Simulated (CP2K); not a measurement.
# CH3NO (Nitrosomethane): HF/STO-3G

What is the vertical ionisation energy of CH3NO (Nitrosomethane) at HF/STO-3G? 

Program for the calculation: CP2K 2026.2.

1 further run of the same task is left out (set aside as unsound or not needed).

## (1) The system as given

CH3NO has 6 atoms, charge 0, and is taken as a singlet. As SMILES, `CN=O`. The shape is that of a PBE0-D4/def2-TZVP optimisation.

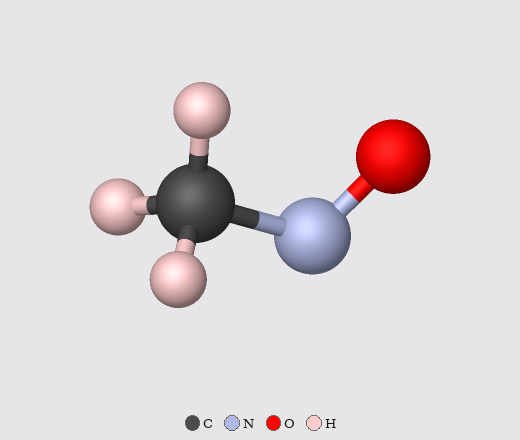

The structure, seen from a chosen angle (carbon dark grey, nitrogen light blue, oxygen red, hydrogen pink).

## (2) A single-point energy at HF/STO-3G

Contents of job.inp:

```
&GLOBAL
  PROJECT_NAME job
  RUN_TYPE ENERGY
  PRINT_LEVEL MEDIUM
&END

&FORCE_EVAL
  METHOD QUICKSTEP
  &DFT
    BASIS_SET_FILE_NAME ./sto_3g.basis
    POTENTIAL_FILE_NAME POTENTIAL
    CHARGE 0
    MULTIPLICITY 1
    &QS
      METHOD GAPW
      EPS_DEFAULT 1.0E-10
    &END
    &MGRID
      CUTOFF 280
      REL_CUTOFF 50
      NGRIDS 4
    &END
    &POISSON
      PERIODIC NONE
      POISSON_SOLVER MULTIPOLE
    &END
    &SCF
      SCF_GUESS ATOMIC
      EPS_SCF 1.0E-07
      MAX_SCF 80
      ADDED_MOS 3
      &DIAGONALIZATION
        ALGORITHM STANDARD
      &END
      &MIXING
        METHOD DIRECT_P_MIXING
        ALPHA 0.4
      &END
    &END
    ! exchange and correlation
    &XC
      &XC_FUNCTIONAL NONE
      &END
      ! exact exchange
      &HF
        FRACTION 1
        &SCREENING
          EPS_SCHWARZ 1.0E-10
          SCREEN_ON_INITIAL_P F
        &END
        &INTERACTION_POTENTIAL
          POTENTIAL_TYPE COULOMB
        &END
        &MEMORY
          MAX_MEMORY 1050
        &END
      &END
    &END
    &PRINT
      &MOMENTS
        PERIODIC F
        REFERENCE COM
        MAX_MOMENT 1
      &END
      &MO ON
        ENERGIES T
        OCCUPATION_NUMBERS T
        NDIGITS 6
        &EACH
          QS_SCF 0
        &END
        ADD_LAST NUMERIC
      &END
      &LOWDIN ON
      &END
      &HIRSHFELD OFF
      &END
      &MO_MOLDEN ON
        NDIGITS 8
      &END
    &END
  &END
  &SUBSYS
    &CELL
      ABC [angstrom] 9 9 9.4
      PERIODIC NONE
    &END
    &COORD
      C     -0.173320     0.295060    -0.257500
      N     -0.093510    -0.930080     0.547430
      O      0.960290    -1.089300     1.083500
      H     -0.434830    -0.011430    -1.274170
      H     -1.017200     0.873040     0.129410
      H      0.758570     0.862730    -0.228690
    &END
    &TOPOLOGY
      &CENTER_COORDINATES
      &END
    &END
    &KIND C
      BASIS_SET STO-3G
      POTENTIAL ALL
      LEBEDEV_GRID 194
      RADIAL_GRID 100
    &END
    &KIND N
      BASIS_SET STO-3G
      POTENTIAL ALL
      LEBEDEV_GRID 194
      RADIAL_GRID 100
    &END
    &KIND O
      BASIS_SET STO-3G
      POTENTIAL ALL
      LEBEDEV_GRID 194
      RADIAL_GRID 100
    &END
    &KIND H
      BASIS_SET STO-3G
      POTENTIAL ALL
      LEBEDEV_GRID 194
      RADIAL_GRID 100
    &END
  &END
&END
```

Command:

```bash
OMP_NUM_THREADS=1 cp2k.psmp -i job.inp -o job.out
```

The program printed:

```text
CP2K| version string:                                       CP2K version 2026.2
[...]
 GLOBAL| Method name                                                        CP2K
[...]
 GLOBAL| Run type                                                         ENERGY
[...]
 DFT| Spin restricted Kohn-Sham (RKS) calculation                            RKS
 DFT| Multiplicity                                                             1
[...]
 DFT| Charge                                                                   0
[...]
 QS| Method:                                                                GAPW
[...]
 QS| Density cutoff [a.u.]:                                                140.0
[...]
 QS| Relative density cutoff [a.u.]:                                        25.0
[...]
                             - Atoms:                                          6
[...]
                             - Spherical basis functions:                     18
[...]
 Number of electrons:                                                         24
[...]
     1 P_Mix/Diag. 0.40E+00    0.6     1.12497095      -166.3882403116 -1.66E+02
[...]
    25 DIIS/Diag.  0.27E-06    0.2     0.00000007      -166.6464078131 -8.53E-14
  *** SCF run converged in    25 steps ***
[...]
  Overlap energy of the core charge distribution:               0.00000253599365
  Self energy of the core charge distribution:               -154.05386546671252
  Core Hamiltonian energy:                                    -18.15377728193319
  Hartree energy:                                              50.90834045066328
  Exchange-correlation energy:                                  0.00000000000000
  Hartree-Fock Exchange energy:                               -21.12936307063875
[...]
                     Mulliken Population Analysis
 #  Atom  Element  Kind  Atomic population                           Net charge
       1     C        1          6.134080                             -0.134080
       2     N        2          7.021539                             -0.021539
       3     O        3          8.099233                             -0.099233
       4     H        4          0.912085                              0.087915
       5     H        4          0.911864                              0.088136
       6     H        4          0.921198                              0.078802
 # Total charge                             24.000000                 -0.000000
[...]
  Dipole moment [Debye]
    X= -0.1941146E+00 Y=  0.1455120E+01 Z= -0.9962726E+00  Total=      1.7741512
 ENERGY| Total FORCE_EVAL ( QS ) energy [hartree]           -166.646407813098165
[...]
```

It took 6 s on 1 thread of Arm Neoverse V1, shared host; peak memory 0.44 GiB.

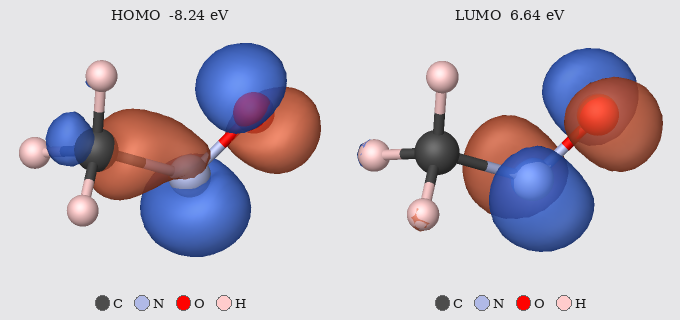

Frontier orbitals of this run, surfaces at ±0.2 Å^-3/2.

## (3) The doublet cation

Contents of molecule.inp:

```
&GLOBAL
  PROJECT_NAME molecule
  RUN_TYPE ENERGY
  PRINT_LEVEL MEDIUM
&END GLOBAL
&FORCE_EVAL
  METHOD QUICKSTEP
  &DFT
    BASIS_SET_FILE_NAME ./sto_3g.basis
    POTENTIAL_FILE_NAME POTENTIAL
    CHARGE 1
    MULTIPLICITY 2
    UKS T
    &QS
      METHOD GAPW
      EPS_DEFAULT 1.0E-10
    &END QS
    &MGRID
      CUTOFF 280
      REL_CUTOFF 50
      NGRIDS 4
    &END MGRID
    &POISSON
      PERIODIC NONE
      POISSON_SOLVER MULTIPOLE
    &END POISSON
    &SCF
      SCF_GUESS ATOMIC
      EPS_SCF 1.0E-06
      MAX_SCF 50
      &OT
        MINIMIZER DIIS
        PRECONDITIONER FULL_ALL
      &END OT
      &OUTER_SCF
        EPS_SCF 1.0E-06
        MAX_SCF 10
      &END OUTER_SCF
    &END SCF
    &XC
      &XC_FUNCTIONAL NONE
      &END XC_FUNCTIONAL
      &HF
        FRACTION 1
        &SCREENING
          EPS_SCHWARZ 1.0E-10
        &END SCREENING
        &MEMORY
          MAX_MEMORY 1050
        &END MEMORY
      &END HF
    &END XC
    &PRINT
      &MOMENTS
        PERIODIC F
        REFERENCE COM
        MAX_MOMENT 1
      &END MOMENTS
      &MO_CUBES
        NLUMO 3
        NHOMO -1
        WRITE_CUBE F
      &END MO_CUBES
      &LOWDIN ON
      &END LOWDIN
      &HIRSHFELD OFF
      &END HIRSHFELD
    &END PRINT
  &END DFT
  &SUBSYS
    &CELL
      ABC 9 9 9.4
      PERIODIC NONE
    &END CELL
    &COORD
      SCALED T
      C    0.48390389   0.54479889   0.48274840
      N    0.49277167   0.40867222   0.56837926
      O    0.60986056   0.39098111   0.62540798
      H    0.45484722   0.51074444   0.37459202
      H    0.39013944   0.60901889   0.52390904
      H    0.58744722   0.60787333   0.48581330
    &END COORD
    &KIND C
      BASIS_SET STO-3G
      POTENTIAL ALL
      LEBEDEV_GRID 194
      RADIAL_GRID 100
    &END KIND
    &KIND N
      BASIS_SET STO-3G
      POTENTIAL ALL
      LEBEDEV_GRID 194
      RADIAL_GRID 100
    &END KIND
    &KIND O
      BASIS_SET STO-3G
      POTENTIAL ALL
      LEBEDEV_GRID 194
      RADIAL_GRID 100
    &END KIND
    &KIND H
      BASIS_SET STO-3G
      POTENTIAL ALL
      LEBEDEV_GRID 194
      RADIAL_GRID 100
    &END KIND
  &END SUBSYS
&END FORCE_EVAL
```

Command:

```bash
OMP_NUM_THREADS=1 cp2k.psmp -i molecule.inp -o molecule.out
```

The program printed:

```text
CP2K| version string:                                       CP2K version 2026.2
[...]
 GLOBAL| Method name                                                        CP2K
[...]
 GLOBAL| Run type                                                         ENERGY
[...]
 DFT| Spin unrestricted (spin-polarized) Kohn-Sham calculation               UKS
 DFT| Multiplicity                                                             2
[...]
 DFT| Charge                                                                   1
[...]
 QS| Method:                                                                GAPW
[...]
 QS| Density cutoff [a.u.]:                                                140.0
[...]
 QS| Relative density cutoff [a.u.]:                                        25.0
[...]
                             - Atoms:                                          6
[...]
                             - Spherical basis functions:                     18
[...]
 Number of electrons:                                                         12
[...]
     1 OT DIIS     0.15E+00    0.7     0.39902486      -153.6245419572 -1.54E+02
[...]
    29 OT DIIS     0.15E+00    0.3     0.00000088      -166.3989755132 -1.75E-09
  *** SCF run converged in    29 steps ***
[...]
  Overlap energy of the core charge distribution:               0.00000253599381
  Self energy of the core charge distribution:               -154.05386546671252
  Core Hamiltonian energy:                                    -19.80846004505545
  Hartree energy:                                              52.57981476709011
  Exchange-correlation energy:                                  0.00000000000000
  Hartree-Fock Exchange energy:                               -20.56342164074901
[...]
                     Mulliken Population Analysis
 #  Atom  Element  Kind  Atomic population (alpha,beta) Net charge  Spin moment
       1     C        1         3.133925     2.975943    -0.109867     0.157982
       2     N        2         3.192166     3.591282     0.216552    -0.399116
       3     O        3         4.488749     3.187617     0.323633     1.301132
       4     H        4         0.386038     0.414562     0.199400    -0.028524
       5     H        4         0.385988     0.414485     0.199527    -0.028497
       6     H        4         0.413134     0.416111     0.170755    -0.002977
 # Total charge and spin       12.000000    11.000000     1.000000     1.000000
[...]
  Dipole moment [Debye]
    X= -0.3425261E-01 Y=  0.1168819E+01 Z= -0.7482044E+00  Total=      1.3882076
[...]
 HOMO - LUMO gap [eV] :   16.702141
 ENERGY| Total FORCE_EVAL ( QS ) energy [hartree]           -166.398975513165311
[...]
```

Wall time 27 s (1 thread of Arm Neoverse V1, shared host); peak memory 0.46 GiB.

## (4) Results

At HF/STO-3G:

| quantity | value |
| --- | --- |
| singlet CH3NO: total energy | -166.64641 Eh |
| singlet CH3NO: dipole moment | 1.77 D |
| singlet CH3NO: HOMO energy | -8.24 eV |
| singlet CH3NO: LUMO energy | 6.64 eV |
| singlet CH3NO: HOMO–LUMO gap | 14.88 eV |
| doublet cation: total energy | -166.39898 Eh |
| doublet cation: HOMO energy (highest over α and β) | -21.14 eV |
| doublet cation: LUMO energy (lowest over α and β) | -5.22 eV |
| doublet cation: ⟨S²⟩ | 0.990 |
| vertical ionisation energy (to the doublet cation) | 6.733 eV |

In words: The vertical ionisation energy comes to 6.73 eV (155 kcal/mol). −ε(HOMO) before ionisation, 8.24 eV, is 1.51 eV above this ionisation energy. In a minimal basis such a difference can be off by several eV, whatever the method. ⟨S²⟩ (doublet cation) is 0.99 where a pure doublet has 0.75: the reference is spin-contaminated.
